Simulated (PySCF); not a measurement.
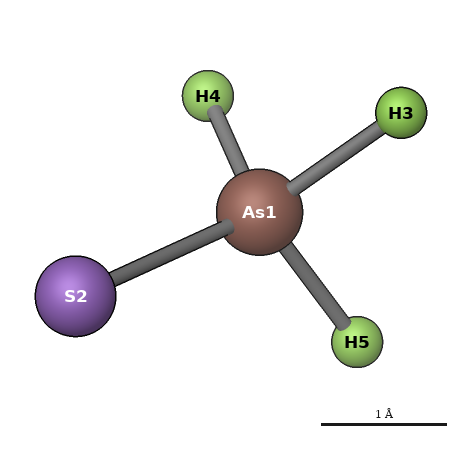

Atoms carry their numbers in the input. Computed geometry: PBE0/def2-TZVP optimisation.

> Describe the coordination of atom 1.

As1 has 4 neighbours (S2 at 2.05, H3 at 1.51, H4 at 1.51, H5 at 1.51 Å); the arrangement is tetrahedral.

The run behind this (5 atoms in its input) took 39 s (wall time) on 4 threads (processor not recorded).
